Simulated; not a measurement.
## Single-point calculation of Mg$_{3}$SiSe

- system: Mg$_{3}$SiSe (Pm-3m, 5 atoms in the cell)
- method: DFT LDA, scalar-relativistic, plane waves, PAW, no spin polarisation

Figures and captions count atoms from 1; the log counts them from 0 in places.

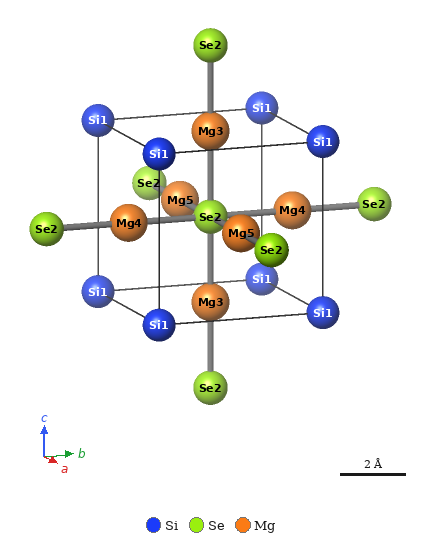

Figure 1. The input geometry (ball-and-stick view of the cell of the calculation, seen slightly off an axis; bonded neighbours outside the cell are drawn too; atoms are numbered from 1 in the order of the input). An atom can appear more than once, as a periodic image.

Input:
```yaml
crystal:
  lattice:
    - [5.4, 0.0, 0.0]
    - [0.0, 5.4, 0.0]
    - [0.0, 0.0, 5.4]
  atoms:
    - { symbol: Si, position: [0.0, 0.0, 0.0] }
    - { symbol: Se, position: [0.5, 0.5, 0.5] }
    - { symbol: Mg, position: [0.5, 0.5, 0.0] }
    - { symbol: Mg, position: [0.5, 0.0, 0.5] }
    - { symbol: Mg, position: [0.0, 0.5, 0.5] }
basis:
  ecutwfc: 420
kpoints:
  mp_grid: { grid: [4, 4, 4] }
hamiltonian:
  xc: lda
scf:
  occupations: { method: gaussian, width: 0.05 }
output:
  forces: true
  stress: true
  eigenvalues: true
```

Run on 1 thread of Arm Neoverse V2, 128 GiB of memory available, shared host.

Run as:
```bash
dft run input.yaml --threads 1 --pin off --max-ram 1228MiB --backend cpu --events-out ev --progress --plain --runs-dir out
```

Log:
```
Engine: dft, aarch64-unknown-linux-gnu
Pseudopotentials: kind: paw
Pseudopotential: Si, paw, valence charge 4, recommended cutoff 420 eV (normal), Si.paw
Pseudopotential: Se, paw, valence charge 16, recommended cutoff 420 eV (normal), Se.paw
Pseudopotential: Mg, paw, valence charge 10, recommended cutoff 420 eV (normal), Mg.paw
Functional definition: SPW92
  exchange = slater_x
  correlation = pw_c
Crystal: 5 atoms, lattice volume = 157.464 Å³
Basis set: ecut = 420 eV, 3071 PW (Γ)
Bands: 30, of which v1, the nominal top of the filled ones, is band 25 counted from 1 (24 counted from 0)
Symmetry: 48 space group operations
Space group: Pm-3m (ITA 221), of the structure as read, at distance tolerance 5.4e-5 Å
k-points: 10 of 64
Non-local potential: Si, projectors of the file, l = 0: 2, l = 1: 2, l = 2: 2
Non-local potential: Se, projectors of the file, l = 0: 2, l = 1: 2, l = 2: 3, l = 3: 1
Non-local potential: Mg, projectors of the file, l = 0: 3, l = 1: 2, l = 2: 1
PAW form: soft (Blöchl's): semilocal exchange-correlation on the pseudo side does not see the compensation charge
PAW frozen core: Si, regenerated for the run's functional, and the local potential with it (the file was generated under x = pbe(κ = 0.804, μ = 0.2195149727645171), c = pbe(β = 0.06672455060314922))
PAW frozen core: Se, regenerated for the run's functional, and the local potential with it (the file was generated under x = pbe(κ = 0.804, μ = 0.2195149727645171), c = pbe(β = 0.06672455060314922))
PAW frozen core: Mg, regenerated for the run's functional, and the local potential with it (the file was generated under x = pbe(κ = 0.804, μ = 0.2195149727645171), c = pbe(β = 0.06672455060314922))
PAW one-centre angular grid: Si, 110 points (default); XC on 64 Gauss nodes
PAW one-centre angular grid: Se, 590 points (default); XC on 64 Gauss nodes
PAW one-centre angular grid: Mg, 110 points (default); XC on 64 Gauss nodes
Initial density: superposition of atomic densities (neutral atoms: chi_scale 0, normalization atom), corrected by the library's trained network
Initial wavefunctions: pseudopotential atomic-orbital guess
Functional: x = slater, c = lda
SCF iter   1: F=—  HF=-11694.793118 eV  |F-HF|=—  |Δ(HF+E_count)|=         —  Δρ=7.18e-3  dr2=3.14e-1  ethr=1.77e-3  ⟨swp⟩=6.9  Hψ=1279  notcnv=0
preconditioner: auto → Resta (q_TF=auto, 2.253 Å⁻¹)  ε∞=5.7  [insulator: Δε(μ)=0.086 eV  Ē_g=5.119 eV  σ=0.050 eV  W_gap=0.67  n_scr=26 (ndim 8)  ℏωp=11.1 eV  f_vac=0.000  D(μ)=7.28/eV (n_scr^D=80)  ε∞_Penn≈5.7]
SCF iter   2: F=—  HF=-11694.721855 eV  |F-HF|=—  |Δ(HF+E_count)|=   7.13e-2  Δρ=2.27e-3  dr2=1.70e-2  ethr=6.29e-4  ⟨swp⟩=2.9  Hψ=444  notcnv=0  defer=7
preconditioner: auto → Kerker (q_TF=auto, 2.253 Å⁻¹)  [metal: Δε(μ)=0.026 eV  Ē_g=5.111 eV  σ=0.050 eV  W_gap=0.29  n_scr=26 (ndim 8)  ℏωp=11.1 eV  f_vac=0.000  D(μ)=8.71/eV (n_scr^D=80)]
SCF iter   3: F=—  HF=-11694.719635 eV  |F-HF|=—  |Δ(HF+E_count)|=   2.22e-3  Δρ=1.18e-3  dr2=2.98e-3  ethr=3.39e-5  ⟨swp⟩=2.0  Hψ=321  notcnv=0  defer=7
SCF iter   4: F=—  HF=-11694.719568 eV  |F-HF|=—  |Δ(HF+E_count)|=   6.62e-5  Δρ=5.08e-4  dr2=1.49e-3  ethr=5.96e-6  ⟨swp⟩=2.0  Hψ=511  notcnv=0  defer=7
SCF iter   5: F=—  HF=-11694.719212 eV  |F-HF|=—  |Δ(HF+E_count)|=   3.56e-4  Δρ=1.90e-4  dr2=2.50e-4  ethr=2.99e-6  ⟨swp⟩=2.0  Hψ=512  notcnv=0  defer=7
SCF iter   6: F=—  HF=-11694.719180 eV  |F-HF|=—  |Δ(HF+E_count)|=   3.18e-5  Δρ=8.59e-5  dr2=4.40e-5  ethr=4.99e-7  ⟨swp⟩=2.0  Hψ=333  notcnv=0  defer=7
SCF iter   7: F=—  HF=-11694.719174 eV  |F-HF|=—  |Δ(HF+E_count)|=   6.47e-6  Δρ=2.56e-5  dr2=1.23e-6  ethr=8.80e-8  ⟨swp⟩=2.0  Hψ=349  notcnv=0  defer=7
SCF iter   8: F=—  HF=-11694.719174 eV  |F-HF|=—  |Δ(HF+E_count)|=   1.10e-7  Δρ=1.03e-5  dr2=6.31e-7  ethr=2.46e-9  ⟨swp⟩=2.0  Hψ=542  notcnv=0  defer=7
SCF iter   9: F=-11694.719173 eV  HF=-11694.719174 eV  |F-HF|=1.84e-8  |Δ(HF+E_count)|=   6.10e-8  Δρ=2.47e-6  dr2=3.35e-8  ethr=2.00e-10  ⟨swp⟩=7.1  Hψ=1134  notcnv=0
SCF 1 converged in 9 iterations: F = -11694.719173 eV  dr2 = 3.35e-8
  greatest PAW one-centre occupation: 1.000 electrons in one spin orbital (limit 2), on the Mg atom at site 4 (counted from 0), in its partial waves of l = 0
```

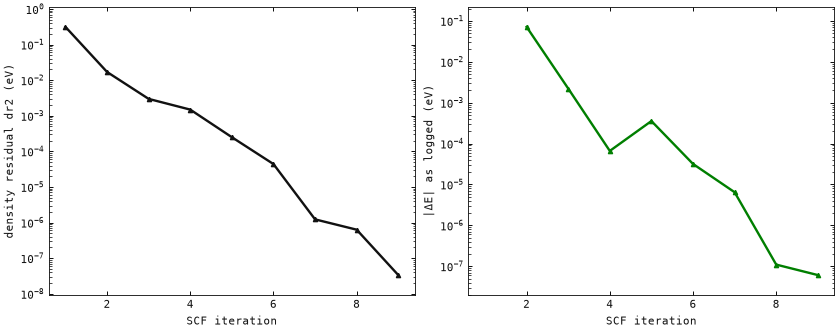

Figure 2. Convergence of the self-consistent field: density residual dr2 and size of the energy change against the SCF iteration. The residual falls at every step.

```
SCF converged after 9 iterations
Free energy (F): -11694.719173 eV
Harris-Foulkes:  -11694.719174 eV  (|F-HF|=1.84e-8)
Internal energy: -11694.707743 eV  (E = F + TS)
E sigma→0 (E₀):  -11694.713458 eV
Entropy (-TS):   -0.011430 eV (-2.286 meV/atom)
Fermi energy:    3.877942 eV
--- Per-component energies (eV) ---
  E_band       = -1630.417235
  E_kinetic    = 374.728662
  E_local      = -9110.760414  (includes V_loc(G=0)·N_el)
  E_nonlocal   = -273.846344
  E_hartree    = 3753.385232
  E_xc         = -236.682106
  E_vxc        = -247.274017  (∫ρ·V_xc dr)
  E_paw        = -3128.367602  (= ΣΔE_a)
  E_vpaw       = 119.953463  (= ΣTr[D̂ρ^β])
  E_aug_tail   = -0.000617  (compensation charges beyond the density's cutoff)
  E_ewald      = -3075.917686
  E_core_change = 2.753131  (= ΣΔE_core)
  E_smearing   = -0.011430  (= −TS)
  E_closure    = 0.000000  (closes the sum)
  Σ components = -11694.719173   (vs F -11694.719173, Δ=0.00e0)
--- Forces (eV/Å), atoms counted from 1 ---
  atom   1  Si    -0.00000000     0.00000000     0.00000000
  atom   2  Se     0.00000000    -0.00000000     0.00000000
  atom   3  Mg     0.00000000    -0.00000000    -0.00000000
  atom   4  Mg     0.00000000    -0.00000000    -0.00000000
  atom   5  Mg     0.00000000     0.00000000     0.00000000
  max |Σ_I F_I| component: 1.56e-28 eV/Å
--- Stress (GPa, compression-positive) ---
       -7.301758      -0.000000       0.000000
        0.000000      -7.301758       0.000000
        0.000000      -0.000000      -7.301758
  P = ⅓ Tr σ = -7.3018 GPa (-73.018 kbar)
--- Band table (eV; the first three rows and the last of 10) ---
  k-point 0: bands = ["-72.9339", "-72.9337", "-72.9337", "-45.0795", "-45.0795", "-45.0724", "-45.0724", "-45.0724", "-40.3598", "-40.3598", "-40.3598", "-40.3594", "-40.3594", "-40.3594", "-40.3523", "-40.3523", "-40.3523", "-10.5548", "-2.6216", "-0.8522", "-0.8522", "-0.8522", "2.4894", "3.3035", "3.3035", "3.9531", "3.9531", "3.9531", "7.7739", "7.7739"]
  k-point 1: bands = ["-72.9338", "-72.9337", "-72.9337", "-45.0796", "-45.0795", "-45.0724", "-45.0724", "-45.0724", "-40.3597", "-40.3597", "-40.3597", "-40.3594", "-40.3594", "-40.3594", "-40.3523", "-40.3523", "-40.3523", "-10.5342", "-2.6794", "-1.0028", "-0.8056", "-0.8056", "1.6879", "3.5272", "3.8087", "3.8087", "4.0233", "5.2571", "6.6601", "6.9885"]
  k-point 2: bands = ["-72.9338", "-72.9338", "-72.9337", "-45.0797", "-45.0795", "-45.0724", "-45.0724", "-45.0724", "-40.3596", "-40.3596", "-40.3596", "-40.3595", "-40.3595", "-40.3594", "-40.3524", "-40.3524", "-40.3523", "-10.5134", "-2.7682", "-1.0224", "-0.7567", "-0.7567", "1.0834", "3.6440", "3.6440", "3.8559", "5.2573", "5.7582", "6.3630", "7.1433"]
  k-point 9: bands = ["-72.9338", "-72.9338", "-72.9338", "-45.0797", "-45.0797", "-45.0724", "-45.0724", "-45.0724", "-40.3603", "-40.3603", "-40.3603", "-40.3586", "-40.3586", "-40.3586", "-40.3548", "-40.3510", "-40.3510", "-10.4358", "-2.0942", "-1.4674", "-1.4674", "-1.4674", "2.1706", "2.1706", "2.1706", "5.6423", "5.6423", "5.6423", "7.1877", "7.7458"]
```

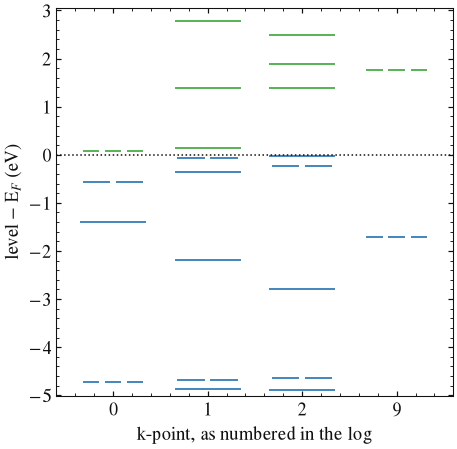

Figure 3. Kohn–Sham levels near the Fermi level (dotted) at the few k-points that the log prints; levels within 0.02 eV of each other stand side by side. The system is metallic on the full mesh.

Key numbers:

- outcome: converged
- space group (tolerance 0.01 Å): Pm-3m (221)
- electrons treated: 50
- free energy: −11694.7192 eV
- Fermi energy: 3.878 eV
- gap on the k-point mesh: none (metallic)
- pressure: −7.30 GPa
- largest force (length of the vector): under 0.001 eV/Å
- wall time: 3.3 s
- peak memory: 0.36 GiB

Remarks:

The cell is under a tension of 7.3 GPa at this level, so it is not at its equilibrium volume.
